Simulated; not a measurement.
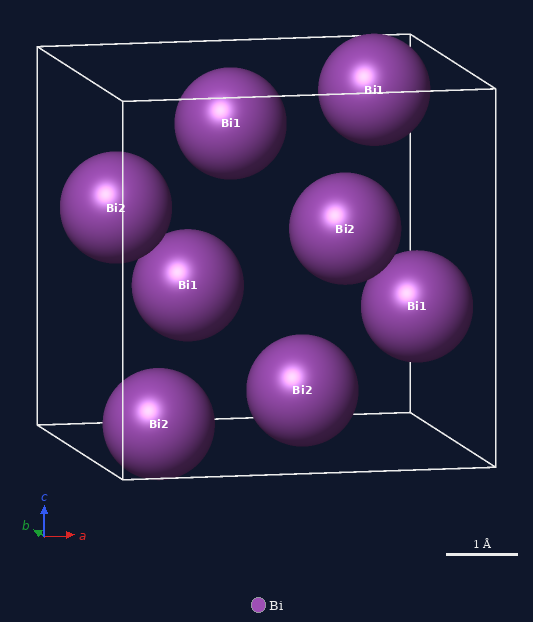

Figure 1. The structure (spheres-only view of the cell 4 times as large as that of the calculation, set on its symmetry axes, seen slightly off an axis; atoms are numbered from 1 in the order of the input). An atom can appear more than once, as a periodic image.

Bi: single-point calculation

System: Bi (Fd-3m, 2 atoms in the cell).
Method: DFT, PBEsol, all-electron LAPW, no spin polarisation.

Figures and captions count atoms from 1; the log counts them from 0 in places.

## The input
```yaml
crystal:
  lattice:
    - [0.0, 2.7045994749, 2.7045994749]
    - [2.7045994749, 0.0, 2.7045994749]
    - [2.7045994749, 2.7045994749, 0.0]
  atoms:
    - { symbol: Bi, position: [-0.125, -0.125, -0.125] }
    - { symbol: Bi, position: [0.125, 0.125, 0.125] }
kpoints:
  mp_grid: { grid: [11, 11, 11], shift: [0.5, 0.5, 0.5] }
  band_path:
    path:
      - [0.0, 0.0, 0.0]
      - [0.5, 0.0, 0.5]
      - [0.625, 0.25, 0.625]
      - [0.375, 0.375, 0.75]
      - [0.0, 0.0, 0.0]
      - [0.5, 0.5, 0.5]
      - [0.5, 0.25, 0.75]
      - [0.5, 0.0, 0.5]
    npoints: 8
scf:
  occupations: { method: fermi_dirac, width: 0.08 }
hamiltonian:
  xc: pbesol
  pseudopotentials: { kind: all_electron, lapw: { basis_error: 0.001 } }
output:
  forces: true
  stress: true
  eigenvalues: true
  populations: true
```

Launch command:
```bash
dft run input.yaml --threads 1 --pin off --max-ram 2048MiB --backend cpu --events-out ev --progress --plain --runs-dir out
```

## The program's output
```
Warning: crystal.symmetry: narrowed to the stabiliser of the k-point mesh — unitary ops 48 → 12; excluded 36 operations that carry a point of the 11×11×11 mesh (shift [0.5, 0.5, 0.5]) off the mesh (the run samples exactly the mesh kpoints.mp_grid names, as under crystal.symmetry.detect: false, and its converged state has the mesh's symmetry, not the crystal's; ε∞, the Born charges and the force constants of a linear response (`dielectric:` by the response, `phonons.method: dfpt`) are averaged over those of the crystal's operations that the state keeps within a tolerance, where `mesh_tensors`, `unaveraged_element` or `gamma_mean_max_change_ev_ang2` stands beside them; a row that `dielectric.field_direction` solves alone is averaged likewise, with nothing beside; a Γ-centred mesh of equal divisions is mapped onto itself by every operation and keeps the whole group, as does a half-shifted one under kpoints.further_shifts: images)
Bi: projections on atomic orbitals take those of the free atom 1s2 2s2 2p6 3s2 3p6 3d10 4s2 4p6 4d10 4f14 5s2 5p6 5d10 6s2 6p3, of charge +0.00 (hamiltonian.pseudopotentials.projection_atoms)
LAPW: plane waves up to 10.334 Å⁻¹, error target 1.0e-3 eV per atom; small_component_spin mean_spin; Bi in spheres of 1.171 Å, 47 of its electrons in bands, Dirac shells [] (how accurate: hamiltonian.pseudopotentials.lapw.basis_error, Limitations)
Engine: dft, aarch64-unknown-linux-gnu
Pseudopotentials: kind: all_electron
Pseudopotential: Bi, LAPW, valence charge 47, lapw/all_electron/scalar/gaussian/Bi, Koelling and Harmon's equation, gaussian nucleus
Functional definition: PBEsol
  exchange = pbesol_x
  correlation = pbesol_c
Crystal: 2 atoms, lattice volume = 39.568 Å³
Basis set: ecut = 406.89470060194964 eV, 725 PW (Γ), exchange–correlation at level 2
Bands: 57, of which v1, the nominal top of the filled ones, is band 47 counted from 1 (46 counted from 0)
Symmetry: 12 space group operations
k-points: 146 of 1331
Non-local potential: Bi, projectors of the file, none
Initial density: superposition of atomic densities (chi_scale 0.1, normalization cell)
Initial wavefunctions: plane waves of lowest kinetic energy (no species holds an atomic orbital)
Functional: x = pbesol(κ = 0.804, μ = 0.12345679012345678), c = pbesol(β = 0.046)
iter 1 solved again at ethr=8.42e-5 eV; its pass at ethr=1.00e-1 eV (dr2=7.92e-2 eV) is discarded
SCF iter   1: F=—  HF=-1171089.112520 eV  |F-HF|=—  |Δ(HF+E_count)|=         —  Δρ=1.79e-2  dr2=8.03e-2  ethr=8.42e-5  ⟨swp⟩=3.0  Hψ=52560  notcnv=0
preconditioner: auto → none  [metal: Δε(μ)=0.002 eV  Ē_g=28.213 eV  σ=0.080 eV  W_gap=0.01  n_scr=14 (ndim 8)  ℏωp=32.3 eV  f_vac=0.153  D(μ)=0.74/eV (n_scr^D=0)  sad-step TF]
SCF iter   2: F=—  HF=-1171089.078736 eV  |F-HF|=—  |Δ(HF+E_count)|=   3.38e-2  Δρ=1.19e-2  dr2=5.09e-2  ethr=8.42e-5  ⟨swp⟩=2.0  Hψ=23410  notcnv=0
iter 3 solved again at ethr=1.02e-6 eV; its pass at ethr=5.41e-5 eV (dr2=9.54e-4 eV) is discarded
SCF iter   3: F=—  HF=-1171089.063374 eV  |F-HF|=—  |Δ(HF+E_count)|=   1.54e-2  Δρ=1.98e-3  dr2=9.58e-4  ethr=1.02e-6  ⟨swp⟩=2.0  Hψ=41766  notcnv=0
SCF iter   4: F=—  HF=-1171089.060932 eV  |F-HF|=—  |Δ(HF+E_count)|=   2.44e-3  Δρ=3.89e-4  dr2=3.17e-5  ethr=1.02e-6  ⟨swp⟩=2.6  Hψ=23513  notcnv=0
SCF iter   5: F=—  HF=-1171089.060956 eV  |F-HF|=—  |Δ(HF+E_count)|=   2.41e-5  Δρ=1.11e-4  dr2=3.09e-6  ethr=3.37e-8  ⟨swp⟩=2.8  Hψ=23674  notcnv=0
SCF iter   6: F=-1171089.060952 eV  HF=-1171089.060952 eV  |F-HF|=5.03e-8  |Δ(HF+E_count)|=   3.54e-6  Δρ=1.02e-5  dr2=5.50e-8  ethr=3.29e-9  ⟨swp⟩=3.0  Hψ=23718  notcnv=0
SCF 1 converged in 6 iterations: F = -1171089.060952 eV  dr2 = 5.50e-8
```

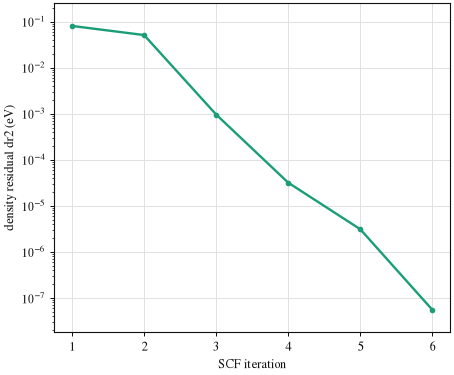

Figure 2. Convergence of the self-consistent field: density residual dr2 against the SCF iteration. The residual falls at every step.

```
NSCF: frozen V_eff on 57 k-points
SCF converged after 6 iterations
Free energy (F): -1171089.060952 eV
Harris-Foulkes:  -1171089.060952 eV  (|F-HF|=5.03e-8)
Internal energy: -1171089.045093 eV  (E = F + TS)
E sigma→0 (E₀):  -1171089.053022 eV
Entropy (-TS):   -0.015860 eV (-7.930 meV/atom)
Fermi energy:    28.327857 eV
--- Per-component energies (eV) ---
  E_band       = -12459.432372
  E_kinetic    = 1355697.270429
  E_xc         = -21318.025675
  E_electrostatic = -2505468.289847  (all electrons and nuclei)
  E_smearing   = -0.015860  (= −TS)
  E_closure    = 0.000000  (closes the sum)
  E_atoms      = -1171094.363200  (free atoms, spherical and without spin; not in F)
  Σ components = -1171089.060952   (vs F -1171089.060952, Δ=0.00e0)
  Basis errors (estimates in eV, not in F): energy 4.1e-4 per atom: plane waves 3.8e-4 (2.3e-4 summed), levels above the bands 1.4e-72, relativity 2.4e-8, radial functions 3.3e-5, core shells 6.7e-7; eigenvalues (radial functions only) 7.2e-7; not estimated: angular momenta, meshes, grids; target (lapw.basis_error) 1.0e-3; muffin-tin radii Bi 1.171 Å
--- Forces (eV/Å), atoms counted from 1 ---
  atom   1  Bi     0.00733730     0.00733730     0.00733730
  atom   2  Bi    -0.00733730    -0.00733730    -0.00733730
  max |Σ_I F_I| component: 0.00e0 eV/Å
--- Stress (GPa, compression-positive) ---
      174.954146       0.347473       0.347473
        0.347473     174.954146       0.347473
        0.347473       0.347473     174.954146
  P = ⅓ Tr σ = 174.9541 GPa (1749.541 kbar)
--- Band table (eV; the first three rows and the last of 146) ---
  k-point 0: bands = ["-398.9094", "-398.9094", "-398.9094", "-398.9094", "-398.9084", "-398.9084", "-398.9084", "-398.9084", "-398.9081", "-398.9081", "-127.4628", "-127.4282", "-122.3446", "-122.3443", "-122.3440", "-122.3440", "-122.3440", "-122.3439", "-122.3438", "-122.3437", "-122.3437", "-122.3436", "-122.3436", "-122.3432", "-122.3432", "-122.3429", "-65.8489", "-65.8489", "-65.8476", "-65.6664", "-65.6664", "-65.6663", "1.2287", "1.2287", "1.2413", "1.5508", "1.5508", "3.2404", "3.2419", "3.2419", "3.5954", "3.5954", "7.4721", "24.7016", "26.2054", "26.2054", "26.5949", "28.6833", "28.6833", "28.7052", "30.3655", "33.9867", "34.0439", "34.0439", "37.7046", "37.7046", "38.6214"]
  k-point 1: bands = ["-398.9094", "-398.9094", "-398.9094", "-398.9094", "-398.9084", "-398.9084", "-398.9084", "-398.9084", "-398.9081", "-398.9081", "-127.4621", "-127.4289", "-122.3446", "-122.3443", "-122.3441", "-122.3440", "-122.3440", "-122.3439", "-122.3438", "-122.3437", "-122.3437", "-122.3436", "-122.3436", "-122.3432", "-122.3432", "-122.3430", "-65.8509", "-65.8500", "-65.8457", "-65.6689", "-65.6653", "-65.6636", "1.1701", "1.2051", "1.2380", "1.6011", "1.6360", "3.1563", "3.1687", "3.2869", "3.5809", "3.6489", "7.6978", "22.9908", "25.0411", "26.0124", "26.9703", "28.8502", "28.9388", "30.0586", "31.6079", "33.5681", "33.6937", "34.3482", "37.8711", "38.4579", "39.7053"]
  k-point 2: bands = ["-398.9094", "-398.9094", "-398.9094", "-398.9094", "-398.9084", "-398.9084", "-398.9084", "-398.9084", "-398.9081", "-398.9081", "-127.4605", "-127.4305", "-122.3445", "-122.3443", "-122.3441", "-122.3440", "-122.3440", "-122.3439", "-122.3438", "-122.3437", "-122.3437", "-122.3436", "-122.3436", "-122.3433", "-122.3432", "-122.3430", "-65.8544", "-65.8529", "-65.8416", "-65.6734", "-65.6623", "-65.6599", "1.1067", "1.1437", "1.2544", "1.6973", "1.7505", "3.0470", "3.0903", "3.2549", "3.6040", "3.6979", "8.2431", "20.5674", "24.1986", "25.2641", "26.6536", "29.5254", "29.9235", "31.0808", "32.1622", "33.5689", "34.3031", "35.3054", "38.8034", "39.6020", "41.6991"]
  k-point 145: bands = ["-398.9094", "-398.9094", "-398.9094", "-398.9094", "-398.9084", "-398.9084", "-398.9084", "-398.9084", "-398.9081", "-398.9081", "-127.4542", "-127.4368", "-122.3446", "-122.3443", "-122.3441", "-122.3440", "-122.3440", "-122.3438", "-122.3438", "-122.3438", "-122.3434", "-122.3434", "-122.3434", "-122.3434", "-122.3434", "-122.3433", "-65.8620", "-65.8620", "-65.8297", "-65.6848", "-65.6531", "-65.6531", "1.0637", "1.0637", "1.2848", "1.8621", "1.8621", "2.8155", "3.1080", "3.1080", "3.6891", "3.6891", "10.9000", "14.8453", "23.5757", "23.5757", "25.6397", "30.2501", "30.2501", "30.5893", "35.8992", "35.8992", "37.1823", "40.0880", "40.5241", "40.5241", "42.6384"]
--- Löwdin populations: 2 sites ---
  site symbol       q [e]
     0     Bi     82.8816
     1     Bi     82.8816
  spilling = 0.001426 (of n_electrons = 166.000000)
```

## File populations.tsv
```
# site	symbol	l	j	q
# orbitals = lowdin
# n_electrons = 166.000000
# spilling = 0.001426
# projection_atom_Bi: 1s2 2s2 2p6 3s2 3p6 3d10 4s2 4p6 4d10 4f14 5s2 5p6 5d10 6s2 6p3
0	Bi	0_1S	-	2.000000
0	Bi	0_2S	-	1.999981
0	Bi	0_3S	-	1.999774
0	Bi	0_4S	-	1.997887
0	Bi	0_5S	-	1.977573
0	Bi	0_6S	-	1.582937
0	Bi	1_2P	-	6.000000
0	Bi	1_3P	-	5.999994
0	Bi	1_4P	-	5.999678
0	Bi	1_5P	-	5.979504
0	Bi	1_6P	-	3.380522
0	Bi	2_3D	-	10.000000
0	Bi	2_4D	-	9.999984
0	Bi	2_5D	-	9.963815
0	Bi	3_4F	-	13.999989
1	Bi	0_1S	-	2.000000
1	Bi	0_2S	-	1.999981
1	Bi	0_3S	-	1.999774
1	Bi	0_4S	-	1.997887
1	Bi	0_5S	-	1.977573
1	Bi	0_6S	-	1.582937
1	Bi	1_2P	-	6.000000
1	Bi	1_3P	-	5.999994
1	Bi	1_4P	-	5.999678
1	Bi	1_5P	-	5.979504
1	Bi	1_6P	-	3.380522
1	Bi	2_3D	-	10.000000
1	Bi	2_4D	-	9.999984
1	Bi	2_5D	-	9.963815
1	Bi	3_4F	-	13.999989
```

## Summary

| quantity | value |
| --- | --- |
| outcome | converged |
| space group (tolerance 0.01 Å) | Fd-3m (227) |
| electrons in bands (core shells apart) | 94 |
| free energy | −1171089.0610 eV |
| Fermi energy | 28.328 eV |
| pressure | 174.95 GPa |
| largest force (length of the vector) | 0.013 eV/Å |
| hardware | 1 thread of Arm Neoverse V1, 112 GiB of memory available, shared host |
| wall time | 2.6 min |
| peak memory | 0.97 GiB |

Settings chosen away from the usual ones: kpoints.mp_grid.shift = [0.5, 0.5, 0.5]. Warnings of the run: the k-point mesh lowers the symmetry that the run can use. Spin–orbit coupling is left out, which matters for Bi. The cell is under a pressure of 175 GPa at this level, so it is not at its equilibrium volume.
